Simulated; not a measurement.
# antimonene bilayer, AA: gap against applied field, fitted and tested on a withheld row

System: antimonene bilayer, AA, 4 Sb in the cell. Cell as run: a = 4.081, b = 4.081, c = 24.273 Å, angles 90.0, 90.0, 120.0°, 4 atoms. From the study “Antimonene bilayer (AA) in a perpendicular field”.

Method: plane-wave DFT, PBE-D3(BJ), built-in PAW (set soft_1); response to a field along the normal, atoms held; PAW set soft_1. The program's warnings: xc potential rough in thin density. Semilocal functionals give gaps that are too small, and excitons are not included. The field series itself is without spin-orbit coupling.

The smaller of the gaps on the path and on the k-mesh, counted as 0 under 0.03 eV.

Results; the value marked ? is withheld:

```
applied field (V/Å)  gap (eV)
              -0.25    0.2099
              -0.03    0.2114
                  0    0.2114
               0.03    0.2114
               0.15    0.2108
               0.25         ?
```

What gap should the row at applied field = 0.25 V/Å hold? Fit a suitable law to the other rows.

**Law.** A field shifts band edges to first order where they sit on different layers and to second order through mixing, so the gap is fitted as a parabola in the field. In symbols, E_g = c0 + c1 F + c2 F², with gap in eV.

**Fit.** Least squares on 5 rows gives c0 = 0.211415, c1 = -2.7841e-4 and c2 = -0.025358.

```
applied field (V/Å)  computed      fit  computed − fit
              -0.25    0.2099  0.20990         0.00000
              -0.03    0.2114  0.21140         0.00000
                  0    0.2114  0.21141        -0.00001
               0.03    0.2114  0.21138         0.00002
               0.15    0.2108  0.21080         0.00000
```

The linear term is -2.8e-4 eV per V/Å and the quadratic one -0.0254 eV per (V/Å)².

**Prediction.** At applied field = 0.25 V/Å the law predicts 0.20976 eV. The computed value is 0.2099 eV, 0.00014 above the prediction (0.1 % of it). The row lies beyond the fitted rows, so this is an extrapolation.

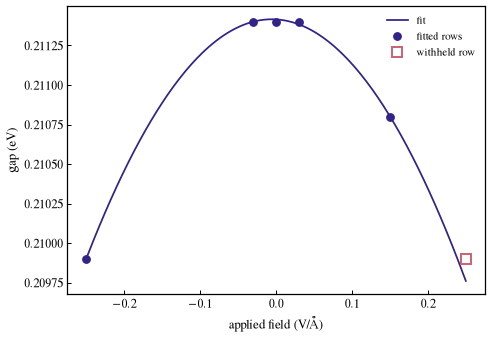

The rows, the fitted law and the withheld row.

Wall times in the study that this comes from, which may hold more runs than are used here (PBE-D3(BJ), Sb, 4 atoms, k-mesh 12×12×1, cutoff 420 eV), all on 4 threads of Intel Xeon Platinum 8259CL at 2.50GHz (Skylake/Cascade Lake), shared host:

| run | runs | wall time |
| --- | --- | --- |
| SCF, bands and DOS | 2 | 26 to 29 s each |
| SCF and bands | 4 | 14 to 15 s each |

[Logs are printed without paths, hosts, clocks, repeated set-up lines and the standing remarks that a program may print on its own settings, such as how far it seeks lower states.]

[Hosts, paths, dates, database ids (printed as entryN), source tags and the programs' standing remarks are cut or masked in the printed files.]

[Maps of the electrostatic potential energy from the program leave out the sawtooth potential of an applied field or a dipole correction, so their vacuum need not be flat; planar profiles and work functions include it.]
